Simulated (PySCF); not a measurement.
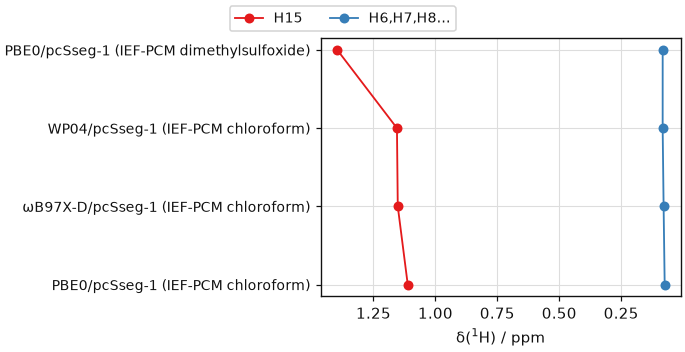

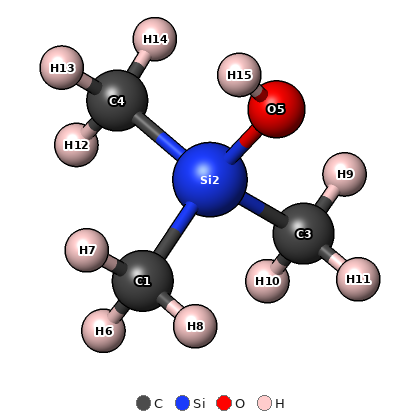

GIAO ¹H shifts of C₃H₁₀OSi, SMILES C[Si](C)(C)O at several levels, one geometry, PySCF 2.14.0, at a PBE0-D3(BJ)/def2-SVP geometry (no frequency check); values of one conformer, averaged over nuclei that symmetry or rotation about single bonds exchange, these motions taken as fast; each against TMS at the same level. Protons on N, O or S are those of the isolated molecule, without hydrogen bonds to neighbours or exchange.

### Which of the plotted signals depends most on the level, and by how much?

That of H15: from 1.11 ppm (PBE0/pcSseg-1 (IEF-PCM chloroform)) to 1.40 ppm (PBE0/pcSseg-1 (IEF-PCM dimethylsulfoxide)), a spread of 0.28 ppm. The steadiest, H6, H7, H8, H9, H10, H11, H12, H13 and H14, moves by 0.01 ppm.

### Do all levels give the signals in the same order?

Yes, the order of the signals is the same at every level.

Timing: 4 timed runs behind this (inputs of 15 atoms) needed 20 to 27 s of wall time each, on one thread (processor not recorded).
